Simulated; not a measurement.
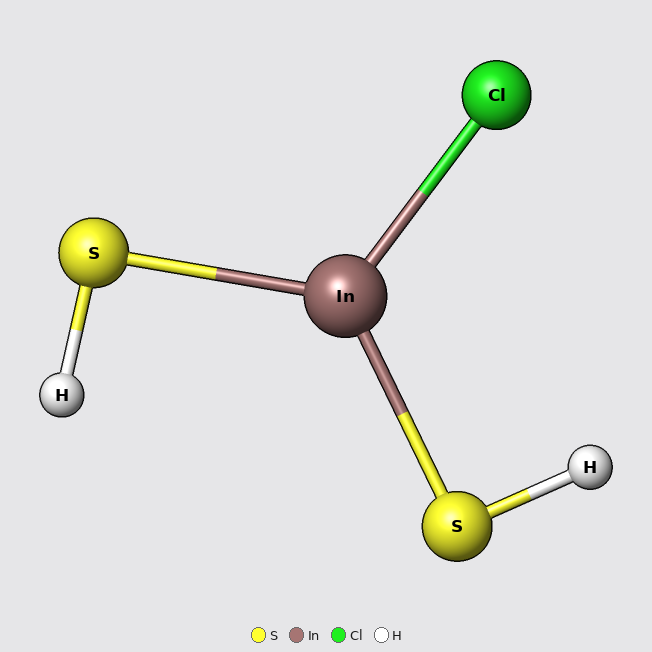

The picture shows the input geometry.

The calculation was set up as follows.

```yaml
crystal:
  periodic: [false, false, false]
  atoms:
    - {symbol: S, position_ang: [-1.608375, 1.459012, -1.068045]}
    - {symbol: In, position_ang: [-0.213895, -0.249328, -0.221393]}
    - {symbol: S, position_ang: [1.568474, 0.050681, 1.304512]}
    - {symbol: Cl, position_ang: [-0.628332, -2.413391, -0.949300]}
    - {symbol: H, position_ang: [-0.971630, 2.416183, -0.370650]}
    - {symbol: H, position_ang: [1.853758, -1.263158, 1.304877]}
basis:
  gaussian: {orbitals: def2-SVP}
hamiltonian: {xc: {name: r2SCAN}, dispersion: rvv10}
md: {timestep: 0.5 fs, n_steps: 50, ensemble: nvt_nose_hoover, temperature: 1500, initial_velocities: maxwell_boltzmann, seed: 900}
```

Command:

```sh
dft run in.yaml --threads 2 --pin off --events-out ev --progress --plain --max-ram 32768MiB --backend cpu
```

Output (its end):

```
mean field -39388.89324701 eV, -1447.5151280770 hartree, gradient 7.9e-6 eV, S^2 0.000000; 1 other end points of the search recorded, 0 dependent functions left out
the calculation of the forces begins
reference -39388.89325991 eV, -1447.5151285508 hartree; 36, 36 occupied and 54, 54 virtual orbitals, 1037 factors
md step    50: t =    25.00 fs  T =   972.1 K  F+E_penalty+E_count = -39388.89324701 eV  E_kin = 0.502639 eV  conserved = -39388.39771503 eV  (28 SCF iters)
Total energy: -39388.89325991 eV, -1447.5151285508 hartree
Atom 0 at    -1.675281     1.583608    -0.982779 Å, force     0.413647    -0.703679     0.012545 eV/Å
Atom 1 at    -0.192512    -0.260252    -0.278954 Å, force    -0.005434    -0.483377     0.321732 eV/Å
Atom 2 at     1.629569     0.135908     1.424082 Å, force    -0.812319    -0.382915    -0.515756 eV/Å
Atom 3 at    -0.681082    -2.578652    -0.966909 Å, force     0.240650     1.243083     0.360489 eV/Å
Atom 4 at    -0.759390     2.484219    -0.570415 Å, force     0.063990     0.108912     0.111530 eV/Å
Atom 5 at     1.245849    -0.948380     2.165582 Å, force     0.099466     0.217977    -0.290541 eV/Å
Dipole moment:     0.127149     0.322074     0.177366 e Å
```

Self-consistency was reached.

Timing: the run behind this (6 atoms in its input) took 4.6 min of wall time on 2 threads (processor not recorded). The program was a development build.
